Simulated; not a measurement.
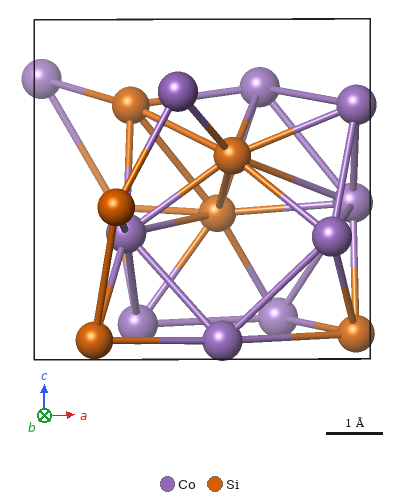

Starting frame of a dynamics run of an amorphous cell of composition Co5Si3 (16 atoms in the cell). The picture is a ball-and-stick view of the simulation cell, seen along the b axis. Bonds to atoms that aren't drawn are left out.

Level of theory: DFT PBE, scalar-relativistic, plane waves, PAW.

Input
```yaml
crystal:
  lattice:
    - [6.033846, 0.013244, 0.008948]
    - [0.013244, 5.866666, 0.129466]
    - [0.008948, 0.129466, 6.114267]
  atoms:
    - { symbol: Co, position: [0.6706886866, 0.6984176712, 0.799940689] }
    - { symbol: Co, position: [0.7251085232, 0.945130371, 0.1225089372] }
    - { symbol: Co, position: [0.427102653, 0.0506020311, 0.7874504893] }
    - { symbol: Co, position: [0.9588081362, 0.3671609501, 0.7475027422] }
    - { symbol: Co, position: [0.3078449998, 0.7849009968, 0.1033878727] }
    - { symbol: Co, position: [0.5594694637, 0.3536337445, 0.0546441107] }
    - { symbol: Co, position: [0.8860162396, 0.2462748177, 0.3599110047] }
    - { symbol: Co, position: [0.9479873702, 0.6874935152, 0.459636896] }
    - { symbol: Co, position: [0.0211768578, 0.9450736963, 0.825966523] }
    - { symbol: Co, position: [0.273146058, 0.4179560455, 0.371554897] }
    - { symbol: Si, position: [0.5895299439, 0.3730103619, 0.5986389324] }
    - { symbol: Si, position: [0.1786529178, 0.2150241111, 0.0568023981] }
    - { symbol: Si, position: [0.2866259771, 0.5881303187, 0.7475266532] }
    - { symbol: Si, position: [0.9574289944, 0.5810768878, 0.0742506025] }
    - { symbol: Si, position: [0.2435048776, 0.0006579051, 0.4479657109] }
    - { symbol: Si, position: [0.54480551, 0.7667550073, 0.4297089016] }
  symmetry: { detect: false }
basis:
  ecutwfc: 320
kpoints:
  mp_grid: { grid: [1, 1, 1], shift: [0.25, 0.25, 0.25] }
hamiltonian:
  xc: pbe
scf:
  occupations: { method: fermi_dirac, width: 0.2172 }
  lower_state_search: "off"
  convergence: { dr2_threshold: 1.0e-06 }
output:
  forces: true
  stress: true
md:
  timestep: 3.0
  n_steps: 24
  ensemble: nvt_langevin
  friction: 0.03
  temperature: 2520.0
  initial_velocities: maxwell_boltzmann
  seed: 88937
```

Launched with:
```bash
dft run input.yaml --threads 2 --pin off --max-ram 5120MiB --backend cpu --events-out ev --progress --plain --runs-dir out
```

Predict how the run goes.

The mean temperature in the second half is 2480 K (standard deviation 434 K). The potential energy still changes at the end, so equilibrium isn't shown. The potential energy in the second half lies on average 153 meV per atom above the first frame. The mean pressure there is −3.5 GPa. Root-mean-square distances from the starting positions over the second half, with the common drift of all atoms taken out: Si 0.49 Å, Co 0.45 Å. The run lasts only 72 fs, too short to tell vibration from diffusion. Bond changes: 2 Si–Si bonds break between 39 fs and 42 fs.

Along the run (each row but the first and the last is the mean over the interval that it begins):

```csv
time (fs),potential energy (meV/atom),T (K),p (GPa)
0.0,0.0,2362,-15.8
9.0,-4.5,2890,-14.6
18.0,28.6,2853,-12.3
27.0,49.8,2963,-10.4
36.0,101.7,2649,-7.6
45.0,147.2,2856,-4.1
54.0,175.3,2712,-1.6
63.0,181.4,1934,-1.3
72.0,175.1,1788,-1.6
```

The paths of the atoms:

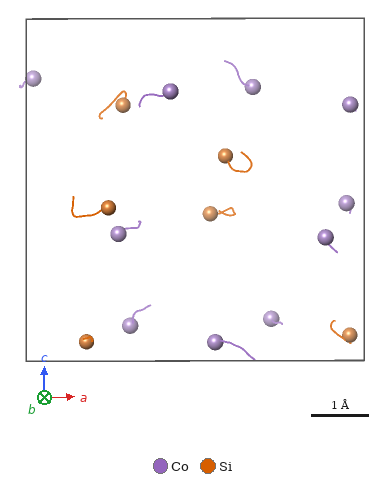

Limits of the set-up: the cutoff lies below the recommended one; the periodic images lie only 5.9 Å apart, so the values are limited by the cell's size.

The PBE dynamics run behind this (16 atoms in its input) needed 18 s of wall time on 2 threads of AMD EPYC 9R45 (Zen 5). The host was shared, so the time is rough. The program was a development build.
